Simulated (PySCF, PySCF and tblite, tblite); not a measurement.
# C5H11N: conformers and averaged spectra

Aim: find the conformers of C5H11N (`C1CCNCC1`), weigh them, and average their properties.

Programs: PySCF 2.14.0 with density-fitted response routines of our own, and tblite 0.8.0. All values are computed, except where a source is named. Atoms count from 0 throughout.

## 1. The starting structure

17 atoms, charge 0, multiplicity 1; geometry from: MMFF94s geometry.

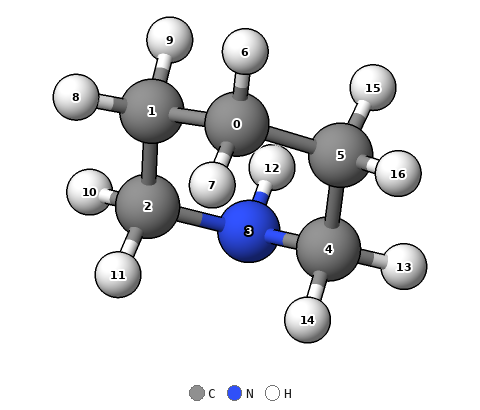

The starting geometry (carbon grey, nitrogen blue, hydrogen white), atoms numbered.

## 2. GFN2-xTB relaxation, conformer 1

Job settings and geometry (Å):

```
{"job": {"xc": "GFN2-xTB", "basis": "xTB", "kind": "relax"}, "charge": 0, "multiplicity": 1}
C      0.292000    -1.314600    -0.083300
C     -1.133300    -0.796700     0.180700
C     -1.327400     0.588000    -0.398800
N     -0.334800     1.552200     0.071900
C      1.018800     1.090500    -0.241500
C      1.316800    -0.281300     0.347100
H      0.450800    -2.254500     0.440700
H      0.402500    -1.510700    -1.150100
H     -1.856800    -1.500900    -0.230000
H     -1.306200    -0.771200     1.278000
H     -2.335300     0.956300    -0.130800
H     -1.312700     0.544100    -1.496000
H     -0.422000     1.625800     1.104400
H      1.744000     1.822400     0.132800
H      1.145300     1.078000    -1.335900
H      1.329600    -0.209300     1.457000
H      2.321600    -0.605900     0.043900
```

Command:

```
$ OMP_NUM_THREADS=1 python ens_run.py task.json out
```

This one command runs the whole study; its stages follow in the order run.

Log:

```text
step      E/eV     max force
  0    -523.59358    1.002
  1    -523.62811    0.284
  2    -523.63448    0.247
  3    -523.64432    0.151
  4    -523.64720    0.138
  5    -523.64899    0.118
  6    -523.65026    0.085
  7    -523.65144    0.075
  8    -523.65212    0.064
  9    -523.65266    0.067
 10    -523.65329    0.068
 11    -523.65412    0.080
 12    -523.65496    0.072
 13    -523.65558    0.051
 14    -523.65599    0.039
 15    -523.65599    0.039
 16    -523.65615    0.036
 17    -523.65647    0.034
 18    -523.65658    0.031
 19    -523.65677    0.030
 20    -523.65693    0.027
 21    -523.65710    0.029
 22    -523.65723    0.031
 23    -523.65736    0.031
 24    -523.65754    0.036
 25    -523.65777    0.037
 26    -523.65797    0.029
 27    -523.65811    0.023
 28    -523.65821    0.026
 29    -523.65830    0.026
 30    -523.65837    0.020
 31    -523.65841    0.021
 32    -523.65845    0.018
 33    -523.65850    0.020
 34    -523.65853    0.019
 35    -523.65856    0.014
 36    -523.65857    0.010
 37    -523.65859    0.010
 38    -523.65861    0.011
 39    -523.65862    0.008
 40    -523.65863    0.005
 41    -523.65863    0.004
```

Gain 0.065 eV; displacement 0.05 Å root mean square.

**GFN2-xTB relaxation, conformer 2**

Job settings and geometry (Å):

```
{"job": {"xc": "GFN2-xTB", "basis": "xTB", "kind": "relax"}, "charge": 0, "multiplicity": 1}
C     -0.050300     1.340700    -0.349600
C     -1.296400     0.606200     0.148800
C     -1.154900    -0.907100    -0.064000
N      0.056200    -1.427300     0.530800
C      1.249400    -0.782600     0.008700
C      1.206800     0.728200     0.227100
H     -0.024300     1.292700    -1.447600
H     -0.114200     2.408500    -0.075700
H     -1.418000     0.799700     1.230500
H     -2.190100     0.977900    -0.345400
H     -1.182800    -1.130300    -1.142500
H     -2.032600    -1.410600     0.379600
H      0.107900    -2.435600     0.369900
H      1.353900    -1.000800    -1.071600
H      2.131900    -1.187300     0.498400
H      2.088000     1.197500    -0.216000
H      1.262400     0.942500     1.308900
```

Log:

```text
step      E/eV     max force
  0    -523.52685    0.771
  1    -523.55227    0.319
  2    -523.55884    0.195
  3    -523.57013    0.260
  4    -523.57435    0.269
  5    -523.57912    0.164
  6    -523.58102    0.138
  7    -523.58253    0.115
  8    -523.58403    0.127
  9    -523.58605    0.155
 10    -523.58817    0.129
 11    -523.59011    0.104
 12    -523.59157    0.089
 13    -523.59258    0.097
 14    -523.59331    0.075
 15    -523.59390    0.054
 16    -523.59439    0.046
 17    -523.59480    0.059
 18    -523.59514    0.052
 19    -523.59541    0.037
 20    -523.59541    0.037
 21    -523.59552    0.028
 22    -523.59570    0.023
 23    -523.59574    0.021
 24    -523.59585    0.015
 25    -523.59589    0.017
 26    -523.59594    0.017
 27    -523.59598    0.013
 28    -523.59601    0.017
 29    -523.59603    0.012
 30    -523.59604    0.010
 31    -523.59606    0.009
 32    -523.59606    0.009
 33    -523.59607    0.008
 34    -523.59608    0.007
 35    -523.59608    0.006
 36    -523.59609    0.008
 37    -523.59610    0.008
 38    -523.59611    0.008
 39    -523.59612    0.008
 40    -523.59613    0.006
 41    -523.59613    0.006
 42    -523.59614    0.004
 43    -523.59614    0.004
 44    -523.59614    0.002
```

Relaxing gained 0.069 eV and moved the atoms by 0.06 Å on average (rms).

## 3. DFT optimisation, start 1: PBE0-D3(BJ)/def2-SVP

Job settings and geometry (Å):

```
{"job": {"kind": "geom", "xc": "PBE0", "basis": "def2-SVP", "d3": "d3bj", "grid": 1, "maxiter": 40}, "charge": 0, "multiplicity": 1}
C      0.286677    -1.310044    -0.109371
C     -1.122173    -0.813680     0.210857
C     -1.326678     0.582198    -0.390201
N     -0.333247     1.543039     0.053085
C      1.012271     1.081611    -0.235499
C      1.319146    -0.292337     0.372492
H      0.462436    -2.279404     0.362752
H      0.385774    -1.439072    -1.190032
H     -1.868627    -1.503159    -0.186876
H     -1.252991    -0.762316     1.295465
H     -2.315654     0.968884    -0.131666
H     -1.257726     0.522586    -1.481076
H     -0.429702     1.684499     1.055600
H      1.717206     1.830139     0.134957
H      1.111507     1.028305    -1.324367
H      1.279674    -0.221515     1.463179
H      2.325109    -0.607703     0.090791
```

Log:

```text
step      E/eV     max force
  0     -6841.87370   0.7684
  1     -6841.91452   0.1883
  2     -6841.91615   0.0127
```

Wall time 39 s (1 thread of Arm Neoverse V1, shared host); peak memory 0.55 GiB.

The energy fell by 0.042 eV, and the atoms moved 0.03 Å (root mean square).

## 4. DFT optimisation, start 2: PBE0-D3(BJ)/def2-SVP

Job settings and geometry (Å):

```
{"job": {"kind": "geom", "xc": "PBE0", "basis": "def2-SVP", "d3": "d3bj", "grid": 1, "maxiter": 40}, "charge": 0, "multiplicity": 1}
C     -0.057173     1.330653    -0.371192
C     -1.282861     0.603447     0.173234
C     -1.153522    -0.895247    -0.087076
N      0.053740    -1.384112     0.552501
C      1.240596    -0.773491    -0.016763
C      1.201952     0.729832     0.246182
H     -0.019482     1.217969    -1.457981
H     -0.117924     2.396929    -0.145320
H     -1.351660     0.765596     1.249687
H     -2.193390     0.982098    -0.294360
H     -1.147198    -1.072023    -1.179364
H     -2.008052    -1.426704     0.339339
H      0.107508    -2.394639     0.472118
H      1.316130    -0.946678    -1.107046
H      2.118284    -1.216792     0.460406
H      2.095158     1.200222    -0.168610
H      1.190896     0.894970     1.324335
```

Log:

```text
step      E/eV     max force
  0     -6841.90678   0.7011
  1     -6841.94115   0.1604
  2     -6841.94273   0.0226
```

Run time: 39 s. Hardware: 1 thread of Arm Neoverse V1, shared host; peak memory 0.55 GiB.

The energy fell by 0.036 eV, and the atoms moved 0.03 Å (root mean square).

## 5. Shieldings, conformer 1: PBE0/pcSseg-1

Job settings and geometry (Å):

```
{"job": {"xc": "PBE0", "basis": "pcSseg-1", "kind": "nmr", "pop": true}, "charge": 0, "multiplicity": 1}
C      0.286651    -1.313668    -0.097056
C     -1.126178    -0.817897     0.198195
C     -1.335377     0.583342    -0.376975
N     -0.333070     1.546438     0.038091
C      1.018017     1.085910    -0.221386
C      1.325999    -0.294226     0.360490
H      0.464518    -2.293493     0.375379
H      0.392319    -1.470925    -1.186493
H     -1.879877    -1.515459    -0.204672
H     -1.282618    -0.784305     1.292416
H     -2.333191     0.970489    -0.113619
H     -1.309586     0.525036    -1.481609
H     -0.440768     1.743831     1.031528
H      1.730225     1.838274     0.154889
H      1.157715     1.051818    -1.318481
H      1.315723    -0.229185     1.464407
H      2.342501    -0.613949     0.074986
```

Log:

```text
coarse grid: 13312 points
cycle   1  E = -251.4917930481  dE =  5.909e-01  |g| = 3.875e-01  |ddm| = 3.479e+00
cycle   2  E = -251.4829363507  dE =  8.857e-03  |g| = 4.494e-01  |ddm| = 8.305e-01
cycle   3  E = -251.5324535811  dE = -4.952e-02  |g| = 5.131e-02  |ddm| = 4.546e-01
cycle   4  E = -251.5329482780  dE = -4.947e-04  |g| = 1.134e-02  |ddm| = 5.135e-02
cycle   5  E = -251.5329658143  dE = -1.754e-05  |g| = 7.326e-03  |ddm| = 1.685e-02
cycle   6  E = -251.5329774543  dE = -1.164e-05  |g| = 6.471e-04  |ddm| = 6.379e-03
cycle   7  E = -251.5329775394  dE = -8.510e-08  |g| = 2.372e-04  |ddm| = 6.753e-04
final grid: 126128 points
cycle   8  E = -251.5680132409  dE = -3.415e-05  |g| = 8.445e-03  |ddm| = 2.539e-02
cycle   9  E = -251.5680027544  dE =  1.049e-05  |g| = 1.079e-02  |ddm| = 1.697e-02
cycle  10  E = -251.5680316160  dE = -2.886e-05  |g| = 4.187e-04  |ddm| = 9.495e-03
cycle  11  E = -251.5680316507  dE = -3.469e-08  |g| = 1.213e-04  |ddm| = 4.567e-04
cycle  12  E = -251.5680316529  dE = -2.191e-09  |g| = 6.510e-05  |ddm| = 1.418e-04
cycle  13  E = -251.5680316537  dE = -8.606e-10  |g| = 3.984e-06  |ddm| = 5.668e-05
converged SCF energy = -251.5680316537

GIAO shielding tensors (ppm)
atom      isotropic    diamagn.    paramagn.     s11        s22        s33       span
  0 C      156.941     246.319     -89.378    151.581    157.362    161.880     10.299
  1 C      153.465     247.902     -94.437    140.862    155.247    164.284     23.422
  2 C      135.264     243.770    -108.506    120.595    131.252    153.944     33.349
  3 N      211.147     319.543    -108.396    185.620    191.168    256.652     71.032
  4 C      135.255     243.773    -108.519    120.590    131.228    153.947     33.357
  5 C      153.464     247.898     -94.434    140.864    155.247    164.281     23.417
  6 H       29.579      29.629      -0.050     24.963     27.346     36.429     11.466
  7 H       29.909      30.470      -0.561     26.577     28.002     35.147      8.569
  8 H       29.975      29.753       0.222     26.047     27.464     36.413     10.366
  9 H       30.241      30.806      -0.565     26.912     28.389     35.422      8.511
 10 H       28.424      28.689      -0.266     23.469     27.283     34.519     11.051
 11 H       28.782      29.392      -0.609     24.209     28.022     34.116      9.907
 12 H       31.492      32.864      -1.372     24.482     30.146     39.848     15.366
 13 H       28.424      28.691      -0.267     23.472     27.282     34.519     11.047
 14 H       28.783      29.393      -0.611     24.212     28.020     34.116      9.903
 15 H       30.240      30.806      -0.565     26.911     28.389     35.421      8.510
 16 H       29.974      29.752       0.222     26.044     27.463     36.413     10.369
```

It took 29 s on 1 thread of Arm Neoverse V1, shared host; peak memory 0.82 GiB.

Key values: HOMO -6.16 eV, LUMO 1.40 eV; dipole 1.15 D.

## 6. Single-point energy, conformer 1: PBE0/def2-TZVP

Changed since step 5:

```diff
@@ -1,2 +1,2 @@
-{"job": {"xc": "PBE0", "basis": "pcSseg-1", "kind": "nmr", "pop": true}, "charge": 0, "multiplicity": 1}
+{"job": {"xc": "PBE0", "basis": "def2-TZVP", "kind": "sp"}, "charge": 0, "multiplicity": 1}
 C      0.286651    -1.313668    -0.097056
```

Log:

```text
coarse grid: 13312 points
cycle   1  E = -251.6590059389  dE =  5.785e-01  |g| = 4.108e-01  |ddm| = 2.808e+00
cycle   2  E = -251.6426027561  dE =  1.640e-02  |g| = 5.013e-01  |ddm| = 1.255e+00
cycle   3  E = -251.7038885327  dE = -6.129e-02  |g| = 5.766e-02  |ddm| = 7.944e-01
cycle   4  E = -251.7045295571  dE = -6.410e-04  |g| = 1.663e-02  |ddm| = 7.447e-02
cycle   5  E = -251.7045761817  dE = -4.662e-05  |g| = 8.549e-03  |ddm| = 2.522e-02
cycle   6  E = -251.7045919988  dE = -1.582e-05  |g| = 8.787e-04  |ddm| = 7.972e-03
cycle   7  E = -251.7045921480  dE = -1.493e-07  |g| = 3.685e-04  |ddm| = 9.402e-04
final grid: 126128 points
cycle   8  E = -251.6895128240  dE = -8.233e-05  |g| = 8.360e-03  |ddm| = 9.693e-02
cycle   9  E = -251.6895021117  dE =  1.071e-05  |g| = 1.064e-02  |ddm| = 2.100e-02
cycle  10  E = -251.6895299345  dE = -2.782e-05  |g| = 6.918e-04  |ddm| = 1.274e-02
cycle  11  E = -251.6895300330  dE = -9.845e-08  |g| = 1.883e-04  |ddm| = 8.247e-04
cycle  12  E = -251.6895300382  dE = -5.242e-09  |g| = 1.079e-04  |ddm| = 2.635e-04
cycle  13  E = -251.6895300406  dE = -2.405e-09  |g| = 6.065e-06  |ddm| = 1.162e-04
cycle  14  E = -251.6895300406  dE = -7.958e-12  |g| = 2.085e-06  |ddm| = 1.092e-05
converged SCF energy = -251.6895300406
```

Wall time 23 s (1 thread of Arm Neoverse V1, shared host); peak memory 0.9 GiB.

In short: HOMO -6.17 eV, LUMO 1.12 eV; dipole 1.13 D.

## 7. Shieldings, conformer 2: PBE0/pcSseg-1

Job settings and geometry (Å):

```
{"job": {"xc": "PBE0", "basis": "pcSseg-1", "kind": "nmr", "pop": false}, "charge": 0, "multiplicity": 1}
C     -0.057827     1.334604    -0.350690
C     -1.292232     0.598051     0.160100
C     -1.159972    -0.900052    -0.078343
N      0.054674    -1.389892     0.538504
C      1.246991    -0.777471    -0.008201
C      1.212606     0.725496     0.233953
H     -0.021322     1.257042    -1.453017
H     -0.119460     2.409716    -0.115924
H     -1.401136     0.770308     1.244407
H     -2.205285     0.978995    -0.325582
H     -1.186570    -1.086339    -1.178750
H     -2.022136    -1.431966     0.355220
H      0.108037    -2.401896     0.472772
H      1.355992    -0.956271    -1.104770
H      2.132023    -1.220881     0.475898
H      2.109421     1.198626    -0.197913
H      1.239198     0.903961     1.322427
```

Log:

```text
coarse grid: 13312 points
cycle   1  E = -251.4917206723  dE =  6.106e-01  |g| = 3.958e-01  |ddm| = 3.505e+00
cycle   2  E = -251.4739185522  dE =  1.780e-02  |g| = 4.961e-01  |ddm| = 8.657e-01
cycle   3  E = -251.5338252037  dE = -5.991e-02  |g| = 4.545e-02  |ddm| = 4.939e-01
cycle   4  E = -251.5341792398  dE = -3.540e-04  |g| = 1.560e-02  |ddm| = 4.695e-02
cycle   5  E = -251.5342217048  dE = -4.246e-05  |g| = 7.350e-03  |ddm| = 1.949e-02
cycle   6  E = -251.5342330785  dE = -1.137e-05  |g| = 6.374e-04  |ddm| = 6.406e-03
cycle   7  E = -251.5342331660  dE = -8.753e-08  |g| = 2.425e-04  |ddm| = 8.984e-04
final grid: 126128 points
cycle   8  E = -251.5691528186  dE = -3.874e-05  |g| = 8.061e-03  |ddm| = 3.036e-02
cycle   9  E = -251.5691422346  dE =  1.058e-05  |g| = 1.054e-02  |ddm| = 1.676e-02
cycle  10  E = -251.5691695079  dE = -2.727e-05  |g| = 5.773e-04  |ddm| = 9.363e-03
cycle  11  E = -251.5691695695  dE = -6.162e-08  |g| = 2.111e-04  |ddm| = 6.594e-04
cycle  12  E = -251.5691695777  dE = -8.238e-09  |g| = 5.892e-05  |ddm| = 2.027e-04
cycle  13  E = -251.5691695785  dE = -7.331e-10  |g| = 4.130e-06  |ddm| = 6.150e-05
converged SCF energy = -251.5691695785

GIAO shielding tensors (ppm)
atom      isotropic    diamagn.    paramagn.     s11        s22        s33       span
  0 C      156.698     246.139     -89.441    151.107    157.147    161.839     10.732
  1 C      155.663     245.640     -89.976    147.966    157.170    161.854     13.887
  2 C      135.032     244.957    -109.925    115.926    135.268    153.903     37.978
  3 N      208.476     318.082    -109.606    186.810    195.818    242.799     55.989
  4 C      135.027     244.966    -109.939    115.928    135.288    153.864     37.937
  5 C      155.650     245.640     -89.990    147.922    157.162    161.865     13.943
  6 H       30.219      30.267      -0.048     26.844     28.184     35.629      8.786
  7 H       29.686      29.223       0.462     25.155     27.350     36.552     11.396
  8 H       29.816      29.600       0.216     26.197     27.665     35.587      9.390
  9 H       29.989      29.178       0.812     25.612     27.577     36.779     11.167
 10 H       28.829      29.833      -1.004     24.189     27.835     34.463     10.274
 11 H       28.426      28.757      -0.331     24.165     26.747     34.365     10.199
 12 H       30.865      31.314      -0.449     21.899     29.332     41.364     19.465
 13 H       28.830      29.836      -1.005     24.194     27.835     34.463     10.269
 14 H       28.425      28.760      -0.335     24.164     26.748     34.365     10.201
 15 H       29.989      29.179       0.810     25.612     27.577     36.780     11.168
 16 H       29.816      29.601       0.215     26.202     27.662     35.585      9.383
```

It took 26 s on 1 thread of Arm Neoverse V1, shared host; peak memory 0.83 GiB.

In short: HOMO -6.30 eV, LUMO 1.44 eV; dipole 0.84 D.

## 8. Single-point energy, conformer 2: PBE0/def2-TZVP

Changed since step 7:

```diff
@@ -1,2 +1,2 @@
-{"job": {"xc": "PBE0", "basis": "pcSseg-1", "kind": "nmr", "pop": false}, "charge": 0, "multiplicity": 1}
+{"job": {"xc": "PBE0", "basis": "def2-TZVP", "kind": "sp"}, "charge": 0, "multiplicity": 1}
 C     -0.057827     1.334604    -0.350690
```

Log:

```text
coarse grid: 13312 points
cycle   1  E = -251.6591269568  dE =  5.984e-01  |g| = 4.205e-01  |ddm| = 2.813e+00
cycle   2  E = -251.6312226195  dE =  2.790e-02  |g| = 5.544e-01  |ddm| = 1.096e+00
cycle   3  E = -251.7057548830  dE = -7.453e-02  |g| = 5.216e-02  |ddm| = 6.769e-01
cycle   4  E = -251.7062193987  dE = -4.645e-04  |g| = 2.177e-02  |ddm| = 6.104e-02
cycle   5  E = -251.7063085632  dE = -8.916e-05  |g| = 8.612e-03  |ddm| = 2.863e-02
cycle   6  E = -251.7063241256  dE = -1.556e-05  |g| = 8.312e-04  |ddm| = 7.482e-03
cycle   7  E = -251.7063242684  dE = -1.427e-07  |g| = 3.644e-04  |ddm| = 1.048e-03
final grid: 126128 points
cycle   8  E = -251.6907210810  dE = -8.609e-05  |g| = 8.210e-03  |ddm| = 9.329e-02
cycle   9  E = -251.6907096031  dE =  1.148e-05  |g| = 1.070e-02  |ddm| = 2.019e-02
cycle  10  E = -251.6907374548  dE = -2.785e-05  |g| = 8.564e-04  |ddm| = 1.066e-02
cycle  11  E = -251.6907375978  dE = -1.429e-07  |g| = 2.750e-04  |ddm| = 1.093e-03
cycle  12  E = -251.6907376109  dE = -1.313e-08  |g| = 1.054e-04  |ddm| = 3.234e-04
cycle  13  E = -251.6907376132  dE = -2.354e-09  |g| = 6.467e-06  |ddm| = 1.139e-04
cycle  14  E = -251.6907376133  dE = -1.114e-11  |g| = 2.432e-06  |ddm| = 1.656e-05
converged SCF energy = -251.6907376133
```

It took 22 s on 1 thread of Arm Neoverse V1, shared host; peak memory 0.9 GiB.

In short: HOMO -6.33 eV, LUMO 1.13 eV; dipole 0.78 D.

## 9. Boltzmann average: properties at PBE0/pcSseg-1

Job settings and geometry (Å):

```
{"job": {"study": "conf", "smiles": "C1CCNCC1", "search": {"seed": 7455, "n_embed": 90, "ff_keep": 14, "window": 4.0, "nmax": 5, "temps": [180, 230, 298.15, 330, 400], "t_ref": 298.15, "order": 0.0005, "geom": true}, "level": {"nmr": {"xc": "PBE0", "basis": "pcSseg-1"}, "sp": {"xc": "PBE0", "basis": "def2-TZVP"}}, "kind": "conf"}, "charge": 0, "multiplicity": 1}
C     -0.057827     1.334604    -0.350690
C     -1.292232     0.598051     0.160100
C     -1.159972    -0.900052    -0.078343
N      0.054674    -1.389892     0.538504
C      1.246991    -0.777471    -0.008201
C      1.212606     0.725496     0.233953
H     -0.021322     1.257042    -1.453017
H     -0.119460     2.409716    -0.115924
H     -1.401136     0.770308     1.244407
H     -2.205285     0.978995    -0.325582
H     -1.186570    -1.086339    -1.178750
H     -2.022136    -1.431966     0.355220
H      0.108037    -2.401896     0.472772
H      1.355992    -0.956271    -1.104770
H      2.132023    -1.220881     0.475898
H      2.109421     1.198626    -0.197913
H      1.239198     0.903961     1.322427
```

Log:

```text
conformer  sym    E(xTB)   E(DFT)   G(298.15 K)  weight  dipole/D
    1     Cs      0.000    0.691    0.972   0.1623    1.131
    2     Cs      1.283    0.000    0.000   0.8377    0.778

mean shielding (ppm) by class
class atoms           180 K      230 K   298.15 K      330 K      400 K
  0 C  0            156.713    156.724    156.737    156.742    156.752
  1 C  1,5          155.516    155.419    155.301    155.253    155.164
  2 C  2,4          135.044    135.054    135.067    135.072    135.081
  3 N  3            208.647    208.765    208.909    208.967    209.075
  4 H  6,7           29.939      29.93     29.918     29.914     29.906
  5 H  8,9,15        29.916     29.925     29.936      29.94     29.949
  6 H  10,11,13      28.626     28.625     28.624     28.623     28.622
  7 H  12            30.906     30.933     30.967     30.981     31.006
```

Wall time 1.7 min (1 thread of Arm Neoverse V1, shared host). This counts the runs that the step sums up.

The search (ETKDG and KDG, MMFF94s, GFN2-xTB) embedded 90 structures, kept 5 distinct ones after the force field and 3 after xTB; 2 were carried on (window 4.0 kcal/mol at the search's own energies). Energies: PBE0/def2-TZVP with D3(BJ).

The conformers at 298 K:

| no. | group | mirror pair | ΔE xTB | ΔE DFT | ΔG | weight (%) | μ (D) | A, B, C (GHz) |
| --- | --- | --- | --- | --- | --- | --- | --- | --- |
| 1 | Cs | no | 0.00 | 0.69 | 0.97 | 16.2 | 1.13 | 4.53, 4.43, 2.55 |
| 2 | Cs | no | 1.28 | 0.00 | 0.00 | 83.8 | 0.78 | 4.56, 4.47, 2.56 |

Energies in kcal/mol. ΔG holds xTB vibrations and rotation, symmetry numbers and mirror pairs.

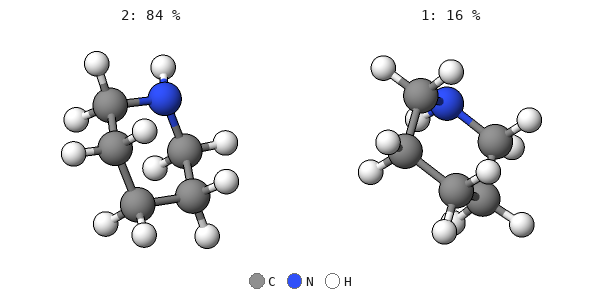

Conformers, most populated first.

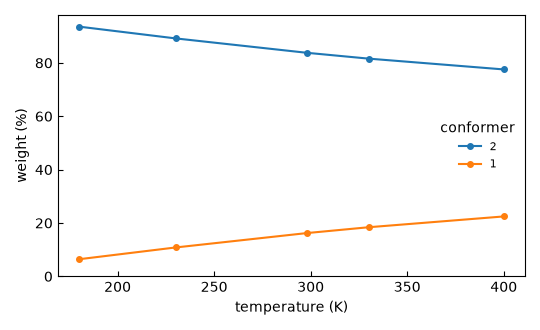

Weights against temperature.

Other ways of weighting, at the same temperature:

| scheme | 2 | 1 | mean μ (D) |
| --- | --- | --- | --- |
| DFT free energy | 84 | 16 | 0.83 |
| DFT energy, symmetry counted | 76 | 24 | 0.86 |
| DFT energy alone | 76 | 24 | 0.86 |
| xTB energy, symmetry counted | 10 | 90 | 1.09 |
| xTB free energy | 16 | 84 | 1.08 |
| lowest conformer only | 100 | 0 | 0.78 |
| equal weights | 50 | 50 | 0.95 |

Shifts against references run at the same level (13C TMS 184.4, 1H TMS 31.27, 15N NH3 265.7 ppm of shielding), by class of atoms, at 298 K:

| atoms | environment | no. 2 | no. 1 | average |
| --- | --- | --- | --- | --- |
| C2, C4 | sp3 CH2 bonded to N | 49.4 | 49.1 | 49.3 |
| C1, C5 | sp3 CH2 in a ring | 28.8 | 30.9 | 29.1 |
| C0 | sp3 CH2 in a ring | 27.7 | 27.5 | 27.7 |
| H10, H11, H13, H14 | hydrogen on an sp3 CH2 bonded to N | 2.64 | 2.66 | 2.64 |
| H6, H7 | hydrogen on an sp3 CH2 in a ring | 1.31 | 1.52 | 1.35 |
| H8, H9, H15, H16 | hydrogen on an sp3 CH2 in a ring | 1.36 | 1.16 | 1.33 |
| H12 | hydrogen on an amine nitrogen | 0.40 | -0.23 | 0.30 |
| N3 | amine nitrogen | 57.2 | 54.5 | 56.8 |

Effective distances for nuclear Overhauser effects, ⟨r⁻⁶⟩^(−1/6) over all pairs of two classes (Å): H10···H12 2.42; H6···H8 2.58; H8···H10 2.85; H6···H10 3.19; H8···H12 3.52.

(Part 1 of 3 ends here.)
